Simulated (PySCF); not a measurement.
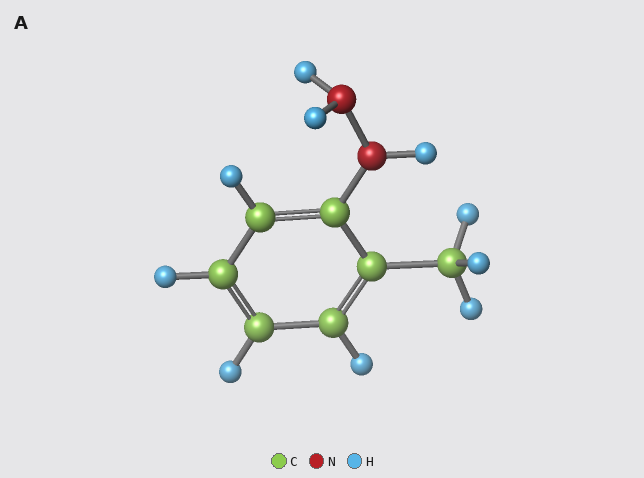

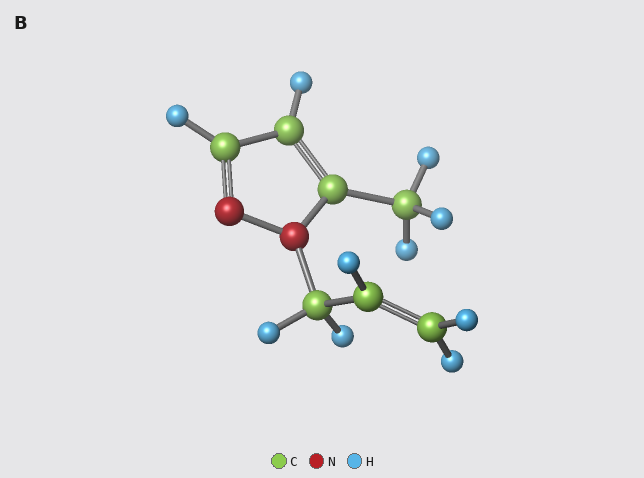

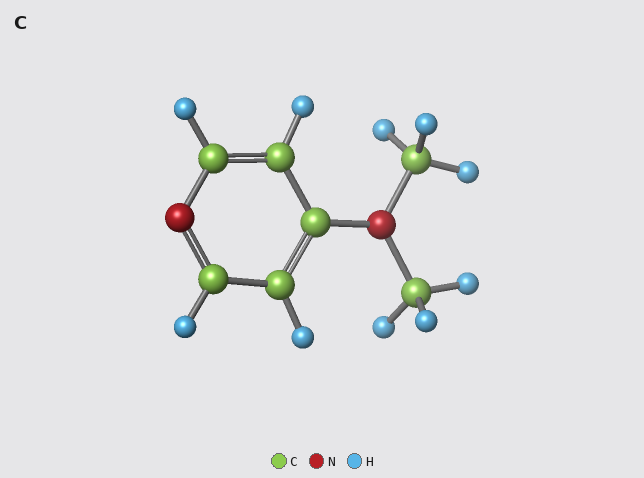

3 stationary structures of one formula. Geometries: GFN2-xTB. Electronic energies: PBE0/pcSseg-1 (PySCF 2.14.0), without zero-point energy. No frequency run is at hand to confirm each as a minimum. Each is one conformer, not always the lowest.

Which structure is the most stable?

C is lowest; A lies 9.3 kcal/mol above it, B lies 17.6 kcal/mol above it. A is `Cc1ccccc1NN`, B is `C=CCn1nccc1C`, C is `CN(C)c1ccncc1`.

Cost: 3 timed runs behind this (PBE0/pcSseg-1 NMR shielding; inputs of 19 atoms) took 47 to 94 s of wall time each, on one thread (processor not recorded).
